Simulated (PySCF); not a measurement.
# C$_{5}$H$_{13}$AlN$_{2}$ (AlMe2(fmdMe)): what the fields show

```
atom    x (Å)    y (Å)    z (Å)
  Al   0.7135  -0.0105   0.5183
   C   0.5136  -0.0488   2.4723
   H  -0.5402   0.0311   2.7863
   H   1.0645   0.7756   2.9571
   H   0.9121  -0.9847   2.9015
   C   2.4863   0.0121  -0.3283
   H   2.4326  -0.0842  -1.4254
   H   3.1304  -0.8040   0.0421
   H   3.0210   0.9532  -0.1103
   N  -0.6164   1.1127  -0.4063
   C  -1.0576   2.4338  -0.7303
   C  -1.2055   0.0148  -0.8359
   N  -0.6277  -1.0991  -0.4345
   C  -1.0945  -2.4067  -0.7775
   H  -1.3096   3.0083   0.1775
   H  -1.9546   2.4164  -1.3737
   H  -0.2755   2.9996  -1.2651
   H  -2.1071   0.0277  -1.4790
   H  -0.3271  -2.9763  -1.3292
   H  -1.9969  -2.3624  -1.4119
   H  -1.3481  -2.9925   0.1226
```

Geometry: PBE0-D3(BJ)/def2-SVP.

Computed with PBE0/pcSseg-1 Al:pcSseg-2, SCF density, gas phase, non-relativistic (PySCF 2.14.0).

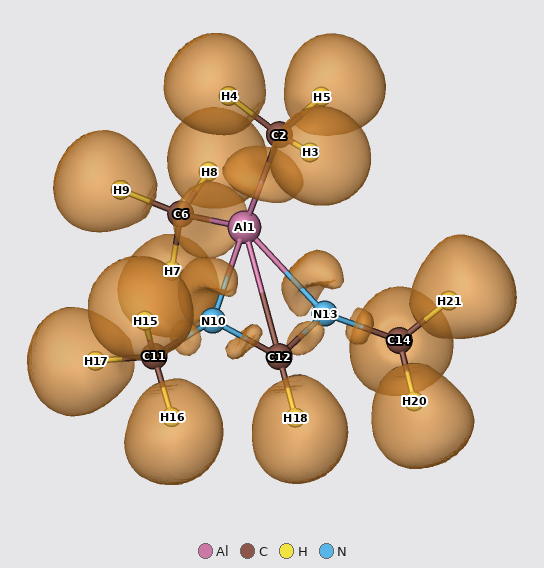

Figure 1. Isosurface of the electron localisation function at 0.85 (orange), seen at a tilt. Only the valence region is drawn (cores and ρ < 0.01 e/Å³ removed).

Where are the electrons localised?

The surface consists of two regions between bonded Al–C atoms (shared pairs), four regions between bonded C–N atoms (shared pairs), 13 regions around hydrogen nuclei and two regions wrapped around N (the valence shell of each).


C–N (1.32 Å): the ELF peaks at about 0.90 between the atoms: localised, covalent bonding. C–Al (1.96 Å): the ELF peaks at about 0.95 between the atoms: a shared but strongly polarised pair.

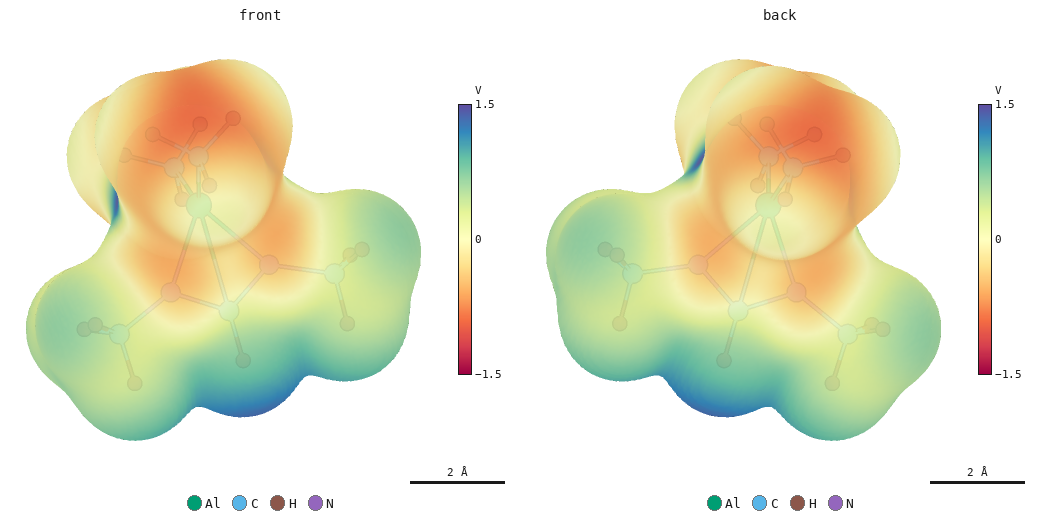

Figure 2. The electrostatic potential painted on the density surface at 0.002 e/bohr³, seen from the front and from behind; the colour scale runs from red (negative) to blue (positive).

Where is the surface potential most negative and most positive?

The most negative region (about −0.9 V, or −21 kcal/mol for a unit charge) lies over C2 and C6, the most positive (about +1.3 V, or +30 kcal/mol for a unit charge) over Al1 and H18.

How polar is the molecule by this calculation?

Its dipole moment is 3.20 D.

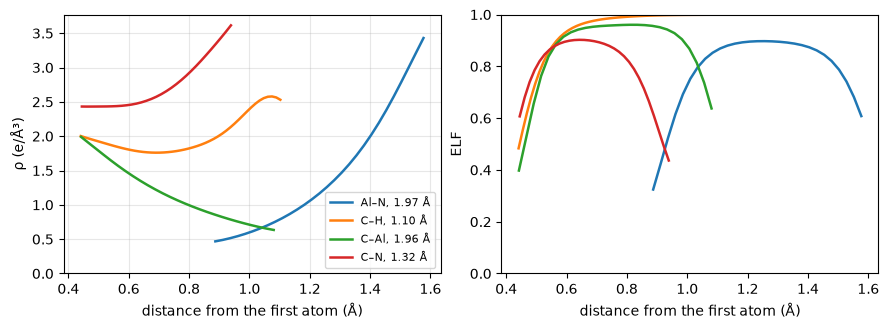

Figure 3. Total electron density and ELF along straight lines between neighbouring atoms. The curves leave out the atomic cores.

What can be read from the curves?

Al–N (1.97 Å): ρ is about 0.58 e/Å³ halfway; the ELF peaks at about 0.90 in the valence shell of N, 0.7 Å from its nucleus, and is about 0.70 at the midpoint.
C–H (1.10 Å): the density is about 1.9 e/Å³ at the midpoint; the ELF climbs to about 1 towards the hydrogen, as it does in any bond to H; a covalent bond by its length.
C–Al (1.96 Å): the density is about 0.73 e/Å³ at the midpoint; the ELF peaks at about 0.95 between the atoms: a shared but strongly polarised pair.
C–N (1.32 Å): ρ at the midpoint is about 2.5 e/Å³; the ELF peaks at about 0.90 between the atoms (localised, covalent bonding).

Timing: the PBE0/pcSseg-1 Al:pcSseg-2 NMR shielding run behind this (21 atoms in its input) took 42 s of wall time on 2 threads of Intel Xeon Platinum 8259CL, with a peak memory of 1.9 GiB. The host was shared, so the time is rough.
